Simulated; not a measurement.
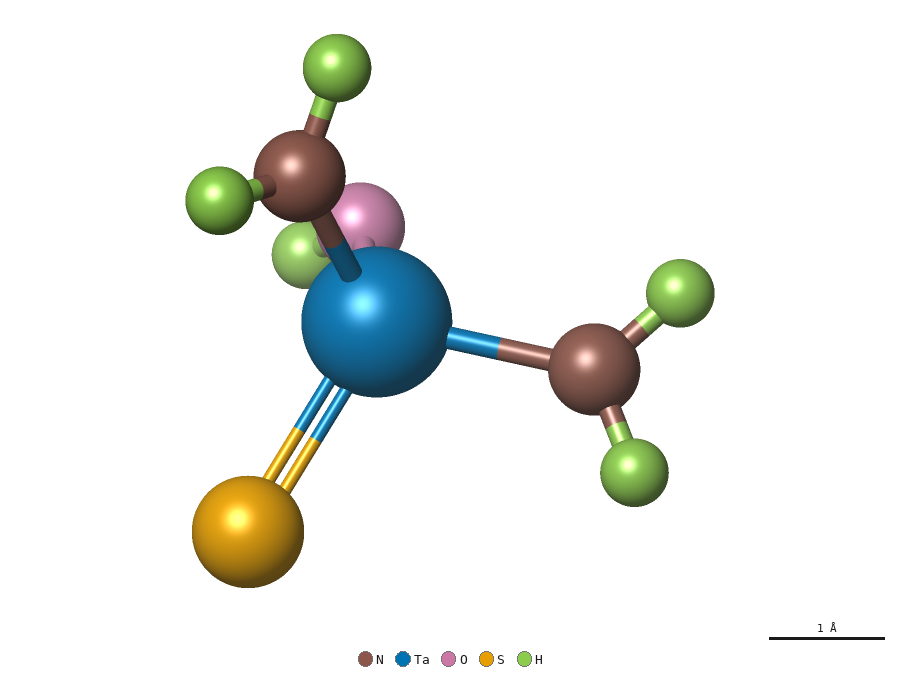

Starting geometry of the run.

Input file:

```yaml
crystal:
  periodic: [false, false, false]
  atoms:
    - {symbol: N, position_ang: [-1.583507, 0.752511, -0.320425]}
    - {symbol: Ta, position_ang: [0.306921, 0.283706, 0.004743]}
    - {symbol: N, position_ang: [0.462937, -1.382228, 1.053414]}
    - {symbol: O, position_ang: [1.120608, -0.024845, -1.687262]}
    - {symbol: S, position_ang: [1.209300, 1.887316, 1.152456]}
    - {symbol: H, position_ang: [-2.044683, 1.566791, 0.055989]}
    - {symbol: H, position_ang: [-2.233025, 0.197252, -0.858849]}
    - {symbol: H, position_ang: [0.150233, -2.291792, 0.745189]}
    - {symbol: H, position_ang: [0.837939, -1.437365, 1.988155]}
    - {symbol: H, position_ang: [1.856476, 0.397554, -2.130410]}
basis:
  gaussian: {orbitals: def2-SVP}
hamiltonian: {xc: {name: BLYP}, dispersion: d3bj}
md: {timestep: 1 fs, n_steps: 30, ensemble: nvt_langevin, temperature: 500, initial_velocities: maxwell_boltzmann, friction: 0.01, seed: 830}
```

It was started with:

```sh
dft run in.yaml --threads 2 --pin off --events-out ev --progress --plain --max-ram 32768MiB --backend cpu
```

Result (its end):

```
mean field -17491.41607610 eV, -642.7976846892 hartree, gradient 2.1e-5 eV, S^2 0.000000; 1 other end points of the search recorded, 0 dependent functions left out
the calculation of the forces begins
reference -17491.41650166 eV, -642.7977003281 hartree; 28, 28 occupied and 89, 89 virtual orbitals, 1286 factors
md step    30: t =    30.00 fs  T =   294.5 K  F+E_penalty+E_count = -17491.92751009 eV  E_kin = 0.380733 eV  (33 SCF iters, 3 dispersion substeps)
Total energy: -17491.92793564 eV, -642.8164951802 hartree
Atom 0 at    -1.640176     0.823891    -0.186762 Å, force     1.938996    -0.910617    -0.141636 eV/Å
Atom 1 at     0.303216     0.290542     0.004905 Å, force     1.668975     0.474025    -0.395138 eV/Å
Atom 2 at     0.573640    -1.397223     1.113362 Å, force    -1.270726     0.651829    -1.461405 eV/Å
Atom 3 at     1.289457    -0.093571    -1.673936 Å, force     0.412192     0.120088     0.351312 eV/Å
Atom 4 at     1.300753     1.941085     1.134852 Å, force    -0.428947    -0.796627    -0.291283 eV/Å
Atom 5 at    -2.241856     1.308656     0.429312 Å, force    -0.784582     1.060526     1.313961 eV/Å
Atom 6 at    -2.188783     0.583921    -0.980358 Å, force    -0.774596    -0.547287    -1.379994 eV/Å
Atom 7 at    -0.210231    -2.058203     0.904151 Å, force     0.671723     0.014084     0.527975 eV/Å
Atom 8 at     0.869323    -1.413293     2.075801 Å, force     0.146566    -0.265034     0.765876 eV/Å
Atom 9 at     2.240318    -0.154913    -2.013557 Å, force    -1.579601     0.199014     0.710333 eV/Å
Dipole moment:    -0.471967    -0.532559    -0.215274 e Å
```

Self-consistency was reached.

Cost: the calculation behind this (10 atoms in its input) took 81 s on 2 threads of AMD EPYC 7R13. The host was shared with other jobs. The program was a development build.
